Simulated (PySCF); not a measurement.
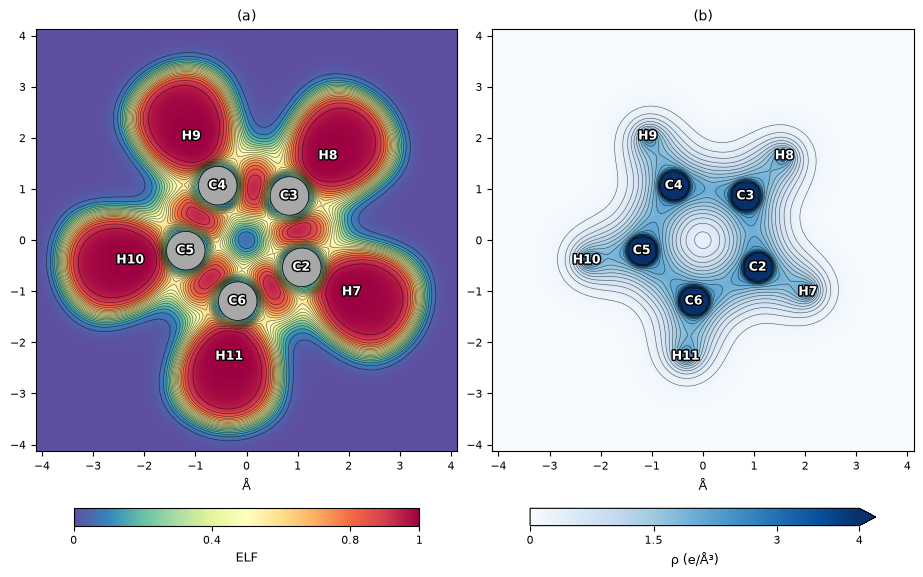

*C5H5Na (charge −1, doublet). (a) ELF; (b) electron density on the plane of atoms C5, C6 and H11. Grey discs cover the atomic cores in the ELF map.*

Geometry: PBE0-D3(BJ)/ma-def2-SVP.

Computed with PySCF, DFT single point, gas phase, functional PBE0.

The calculation's input:

```
{"job": {"kind": "sp", "xc": "PBE0", "basis": "ma-def2-SVP", "d3": "d3bj", "grid": 2}, "charge": -1, "multiplicity": 2}
Na    -0.011035     0.044411    -2.158854
C     -0.943264     0.744736     0.228599
C      0.421118     1.126262     0.231554
C      1.205351    -0.053300     0.194839
C      0.325882    -1.163470     0.168561
C     -1.001964    -0.670307     0.190099
H     -1.799817     1.422115     0.266853
H      0.801824     2.149699     0.272409
H      2.296957    -0.099130     0.202446
H      0.620134    -2.215463     0.153354
H     -1.911513    -1.275520     0.193590
```

Command:

```sh
OMP_NUM_THREADS=1 python redox_run.py task.json out
```

### Describe what can be read from this map.

The section cuts through C and H sites.
C–C (1.42 Å): the density is about 2 e/Å³ at the midpoint; the ELF peaks at about 0.95 between the atoms; localised, covalent bonding.
C–H (1.09 Å): the density is about 1.9 e/Å³ at the midpoint; the ELF climbs to about 1 towards the hydrogen, as it does in any bond to H; a covalent bond by its length.

Timing: the PySCF run behind this (11 atoms in its input) took 12 s of wall time on one thread of Arm Neoverse V1, with a peak memory of 0.56 GiB. The host was shared, so the time is rough.
